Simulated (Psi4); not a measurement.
## SnO: property calculation

- system: SnO (tin(ii) oxide), SMILES [O]=[Sn]
- method: PBE0/def2-QZVPD, RKS, core potentials def2 (Psi4 1.11)

The geometry comes from this level: GFN2-xTB.

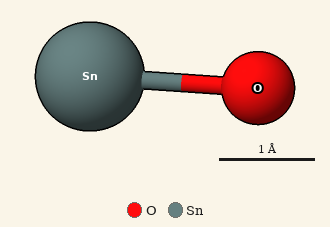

**Figure 1.** The structure as given in the input (ball-and-stick view, seen at a tilt). Sticks mark near contacts.

**Input file (calc.in)**
```
memory 1600 mb

molecule system {
  0 1
  O      0.000000     0.000000     0.000000
  Sn     0.000000     0.000000     1.803580
  symmetry c1
}

set {
  basis def2-QZVPD
  reference rks
  puream true
  scf_type df
  dft_radial_points 99
  dft_spherical_points 590
}

e, wfn = energy("pbe0", return_wfn=True)
oeprop(wfn, "DIPOLE", "QUADRUPOLE", "MULLIKEN_CHARGES", "LOWDIN_CHARGES", title="PBE0")
```

Hardware: 1 thread of Intel Xeon (Granite Rapids), 64 GiB of memory available, shared host.

Launched with:
```bash
psi4 -i calc.in -o calc.out -n 1
```

**What the program printed**
```
Psi4 1.11 release

   => Loading Basis Set <=

    Name: DEF2-QZVPD
    Role: ORBITAL
    Keyword: BASIS

    !!!  WARNING: ECP capability is in beta. Please check occupations closely.  !!!

         ---------------------------------------------------------
                                   SCF
                              RKS Reference
                        1 Threads,   1525 MiB Core
         ---------------------------------------------------------

  ==> Geometry <==

    Molecular point group: c1
    Full point group: C_inf_v

    Geometry (in Angstrom), charge = 0, multiplicity = 1:

       Center              X                  Y                   Z               Mass
    ------------   -----------------  -----------------  -----------------  -----------------
         O            0.000000000000     0.000000000000    -1.591300969321    15.994914619570
         SN           0.000000000000     0.000000000000     0.212279030679   119.902201630000

  Running in c1 symmetry.

  Rotational constants: A = ************  B =      0.36722  C =      0.36722 [cm^-1]
  Rotational constants: A = ************  B =  11008.99147  C =  11008.99147 [MHz]
  Nuclear repulsion =   51.639067342685109

  Charge       = 0
  Multiplicity = 1
  Electrons    = 30
  Nalpha       = 15
  Nbeta        = 15

  ==> Algorithm <==

  SCF Algorithm Type is DF.
  DIIS enabled.
  MOM disabled.
  Fractional occupation disabled.
  Guess Type is SAD.
  Energy threshold   = 1.00e-06
  Density threshold  = 1.00e-06
  Integral threshold = 1.00e-12

  ==> Primary Basis <==

  Basis Set: DEF2-QZVPD
    Blend: DEF2-QZVPD
    Number of shells: 44
    Number of basis functions: 154
    Number of Cartesian functions: 193
    Spherical Harmonics?: true
    Max angular momentum: 4

  Core potential: DEF2-QZVPD
    Number of shells: 4
    Number of ECP primitives: 18
    Number of ECP core electrons: 28
    Max angular momentum: 3

  ==> DFT Potential <==

   => LibXC <=

    Version 7.1.2

   => Composite Functional: PBE0 <=

    PBE0 Hyb-GGA Exchange-Correlation Functional

    Deriv               =              1
    GGA                 =           TRUE
    Meta                =          FALSE

    Exchange Hybrid     =           TRUE
    MP2 Hybrid          =          FALSE

   => Exchange Functionals <=

    0.7500   Perdew, Burke & Ernzerhof

   => Exact (HF) Exchange <=

    0.2500               HF

   => Correlation Functionals <=

    1.0000   Perdew, Burke & Ernzerhof

   => LibXC Density Thresholds  <==

    XC_HYB_GGA_XC_PBEH:  1.00E-15

   => Molecular Quadrature <=

    Radial Scheme          =       TREUTLER
    Pruning Scheme         =           NONE
    Nuclear Scheme         =       TREUTLER

    Blocking Scheme        =         OCTREE
    BS radius alpha        =              1
    Pruning alpha          =              1
    Radial Points          =             99
    Spherical Points       =            590
    Total Points           =         113138
    Total Blocks           =            961
    Max Points             =            256
    Max Functions          =            154
    Weights Tolerance      =       1.00E-15

   => Loading Basis Set <=

    Name: (DEF2-QZVPD AUX)
    Role: JKFIT
    Keyword: DF_BASIS_SCF

  ==> Integral Setup <==

  DFHelper Memory: AOs need 0.059 GiB; user supplied 0.698 GiB.
  SCF_SUBTYPE=INCORE selected. In-core MEM_DF algorithm will be used.
  Using in-core AOs.

  ==> MemDFJK: Density-Fitted J/K Matrices <==

    J tasked:                   Yes
    K tasked:                   Yes
    wK tasked:                   No
    Memory [MiB]:               714
    Algorithm:                 Core
    Schwarz Cutoff:           1E-12
    Mask sparsity (%):       0.1940
    Fitting Condition:        1E-10

   => Auxiliary Basis Set <=

  Basis Set: (DEF2-QZVPD AUX)
    Blend: DEF2-UNIVERSAL-JKFIT
    Number of shells: 71
    Number of basis functions: 295
    Number of Cartesian functions: 402
    Spherical Harmonics?: true
    Max angular momentum: 5

  Cached 100.0% of DFT collocation blocks in 0.420 [GiB].

  Minimum eigenvalue in the overlap matrix is 1.2475415740E-04.
  Reciprocal condition number of the overlap matrix is 1.9820125474E-05.
    Using symmetric orthogonalization.

  ==> Pre-Iterations <==

  SCF Guess: Superposition of Atomic Densities via on-the-fly atomic UHF (no occupation information).

   -------------------------
    Irrep   Nso     Nmo
   -------------------------
     A        154     154
   -------------------------
    Total     154     154
   -------------------------

  ==> Iterations <==

                           Total Energy        Delta E     RMS |[F,P]|

   @DF-RKS iter SAD:  -287.96308350123303   -2.87963e+02   0.00000e+00
   @DF-RKS iter   1:  -288.95197672530503   -9.88893e-01   7.41241e-03 ADIIS/DIIS
   @DF-RKS iter   2:  -282.16842111131041    6.78356e+00   1.76338e-02 ADIIS/DIIS
   @DF-RKS iter   3:  -289.32260154661276   -7.15418e+00   3.79669e-03 ADIIS/DIIS
   @DF-RKS iter   4:  -289.46887425465707   -1.46273e-01   1.33982e-03 ADIIS/DIIS
   @DF-RKS iter   5:  -289.47962392146042   -1.07497e-02   3.15390e-04 ADIIS/DIIS
   @DF-RKS iter   6:  -289.47873708019847    8.86841e-04   3.97042e-04 ADIIS/DIIS
   @DF-RKS iter   7:  -289.48001942776023   -1.28235e-03   1.85232e-04 ADIIS/DIIS
   @DF-RKS iter   8:  -289.48033513970142   -3.15712e-04   5.38528e-05 DIIS
   @DF-RKS iter   9:  -289.48036476571446   -2.96260e-05   1.39778e-06 DIIS
   @DF-RKS iter  10:  -289.48036477650083   -1.07864e-08   6.47874e-07 DIIS
  Energy and wave function converged.

  ==> Post-Iterations <==

   Electrons on quadrature grid:
      Ntotal   =   29.9999999840 ; deviation = -1.601e-08

    Orbital Energies [Eh]
    ---------------------

    Doubly Occupied:

       1A    -19.169575     2A     -5.156407     3A     -3.492589
       4A     -3.492588     5A     -3.479750     6A     -1.074730
       7A     -1.058610     8A     -1.058610     9A     -1.048119
      10A     -1.048119    11A     -0.876335    12A     -0.439630
      13A     -0.293775    14A     -0.293775    15A     -0.283087

    Virtual:

      16A     -0.084533    17A     -0.084533    18A      0.001279
      19A      0.008728    20A      0.058861    21A      0.058861
      22A      0.067354    23A      0.067354    24A      0.075386
      25A      0.077256    26A      0.077256    27A      0.105563
      28A      0.151140    29A      0.151140    30A      0.153584
      31A      0.165752    32A      0.202855    33A      0.202855
      34A      0.229572    35A      0.229572    36A      0.251375
      37A      0.306163    38A      0.359275    39A      0.359275
      40A      0.387683    41A      0.387683    42A      0.441757
      43A      0.469709    44A      0.469709    45A      0.489026
      46A      0.489026    47A      0.531316    48A      0.536606
      49A      0.536606    50A      0.587312    51A      0.587312
      52A      0.631647    53A      0.631647    54A      0.634627
      55A      0.634978    56A      0.634978    57A      0.668520
      58A      0.737387    59A      0.801406    60A      0.801406
      61A      0.907843    62A      1.142801    63A      1.179255
      64A      1.179255    65A      1.181292    66A      1.181292
      67A      1.228492    68A      1.228492    69A      1.313605
      70A      1.322571    71A      1.322571    72A      1.471370
      73A      1.471370    74A      1.502022    75A      1.502022
      76A      1.504476    77A      1.504476    78A      1.506651
      79A      1.506651    80A      1.630764    81A      1.650695
      82A      1.650695    83A      1.685632    84A      1.687374
      85A      1.687375    86A      1.795918    87A      1.795918
      88A      1.842198    89A      1.869610    90A      1.869610
      91A      2.047562    92A      2.108240    93A      2.108240
      94A      2.350264    95A      2.654622    96A      2.880088
      97A      2.880088    98A      2.901615    99A      2.901615
     100A      3.011424   101A      3.011424   102A      3.196917
     103A      3.196917   104A      3.317217   105A      3.449717
     106A      3.449717   107A      3.600146   108A      3.793900
     109A      3.793900   110A      4.045699   111A      4.045700
     112A      4.284585   113A      4.431210   114A      4.431210
     115A      4.873006   116A      5.262476   117A      5.262476
     118A      5.787033   119A      8.913472   120A      8.913473
     121A      8.925577   122A      8.925577   123A      8.934651
     124A      8.934692   125A      8.978246   126A      8.978246
     127A      8.997216   128A      9.098069   129A      9.098069
     130A      9.173167   131A      9.173167   132A      9.300196
     133A      9.300196   134A      9.457166   135A     11.006856
     136A     11.006856   137A     11.131367   138A     11.131369
     139A     11.385521   140A     11.385521   141A     11.495577
     142A     12.156237   143A     12.156282   144A     12.191990
     145A     12.351160   146A     12.351160   147A     12.661767
     148A     13.255979   149A     34.592390   150A     34.592390
     151A     34.851330   152A     47.597903   153A     72.428268
     154A    252.741343

    Final Occupation by Irrep:
              A
    DOCC [    15 ]
    NA   [    15 ]
    NB   [    15 ]

  @DF-RKS Final Energy:  -289.48036477650083

   => Energetics <=

    Nuclear Repulsion Energy =             51.6390673426851095
    One-Electron Energy =                -583.4946596946283535
    Two-Electron Energy =                 262.5993370952496662
    DFT Exchange-Correlation Energy =     -20.2241095198073104
    Empirical Dispersion Energy =           0.0000000000000000
    VV10 Nonlocal Energy =                  0.0000000000000000
    Total Energy =                       -289.4803647765008350

Computation Completed

Properties will be evaluated at   0.000000,   0.000000,   0.000000 [a0]

Properties computed using the SCF density matrix

 Multipole Moments:

 ------------------------------------------------------------------------------------
     Multipole            Electronic (a.u.)      Nuclear  (a.u.)        Total (a.u.)
 ------------------------------------------------------------------------------------

 L = 1.  Multiply by 2.5417464519 to convert [e a0] to [Debye]
 Dipole X            :         -0.0000085            0.0000000           -0.0000085
 Dipole Y            :         -0.0000048            0.0000000           -0.0000048
 Dipole Z            :         16.9120710          -15.2317011            1.6803699
 Magnitude           :                                                    1.6803699

 ------------------------------------------------------------------------------------

	total time  =          5 seconds =       0.08 minutes

Properties will be evaluated at   0.000000,   0.000000,   0.000000 [a0]

Properties computed using the PBE0 density matrix

 Multipole Moments:

 ------------------------------------------------------------------------------------
     Multipole            Electronic (a.u.)      Nuclear  (a.u.)        Total (a.u.)
 ------------------------------------------------------------------------------------

 L = 1.  Multiply by 2.5417464519 to convert [e a0] to [Debye]
 Dipole X            :         -0.0000085            0.0000000           -0.0000085
 Dipole Y            :         -0.0000048            0.0000000           -0.0000048
 Dipole Z            :         16.9120710          -15.2317011            1.6803699
 Magnitude           :                                                    1.6803699

 L = 2.  Multiply by 1.3450342976 to convert [e a0^2] to [Debye ang]
 Quadrupole XX       :        -20.0013510            0.0000000          -20.0013510
 Quadrupole XY       :          0.0000009            0.0000000            0.0000009
 Quadrupole XZ       :         -0.0000031            0.0000000           -0.0000031
 Quadrupole YY       :        -20.0013536            0.0000000          -20.0013536
 Quadrupole YZ       :         -0.0000018            0.0000000           -0.0000018
 Quadrupole ZZ       :       -103.6673345           75.8825661          -27.7847684
 Traceless XX        :         27.8886621          -25.2941887            2.5944734
 Traceless YY        :         27.8886594          -25.2941887            2.5944707
 Traceless ZZ        :        -55.7773215           50.5883774           -5.1889441

 ------------------------------------------------------------------------------------
  Mulliken Charges: (a.u.)
   Center  Symbol    Alpha    Beta     Spin     Total
       1     O     4.38107  4.38107  0.00000 -0.76214
       2    SN    10.61893 10.61893  0.00000  0.76214

   Total alpha = 15.00000, Total beta = 15.00000, Total charge =  0.00000

  Lowdin Charges: (a.u.)
   Center  Symbol    Alpha    Beta     Spin     Total
       1     O     4.30735  4.30735  0.00000 -0.61471
       2    SN    10.69265 10.69265  0.00000  0.61471

  Total alpha = 15.00000, Total beta = 15.00000, Total charge = -0.00000

    Psi4 run time: 0:00:05.49
```

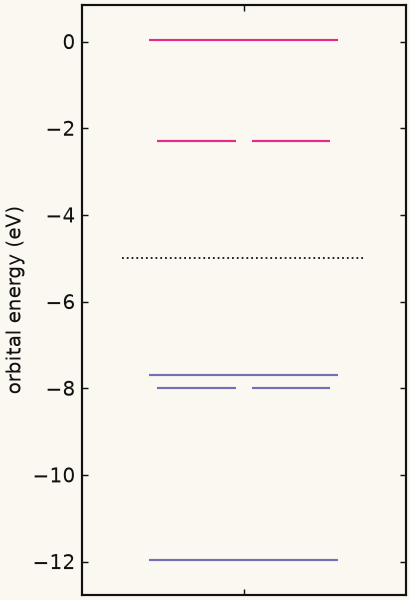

**Figure 2.** Orbital energies near the frontier; the dotted line parts filled from empty levels, and levels within 0.02 eV of each other stand side by side. Highest filled −7.70 eV, lowest empty −2.30 eV, 5.40 eV apart.

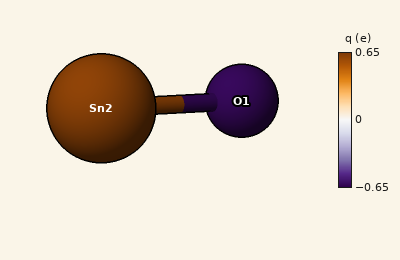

**Figure 3.** Löwdin charges, as the colour of each atom (ball-and-stick view, seen at a tilt; atoms are numbered from 1 in the order of the input). By element: O −0.61 and Sn +0.61 e.

**Results in brief**

- outcome: converged
- total energy: −289.480365 hartree
- basis functions: 154
- HOMO: −7.70 eV
- LUMO: −2.30 eV
- dipole moment: 4.27 D
- wall time: 6.3 s
- peak memory: 0.74 GiB
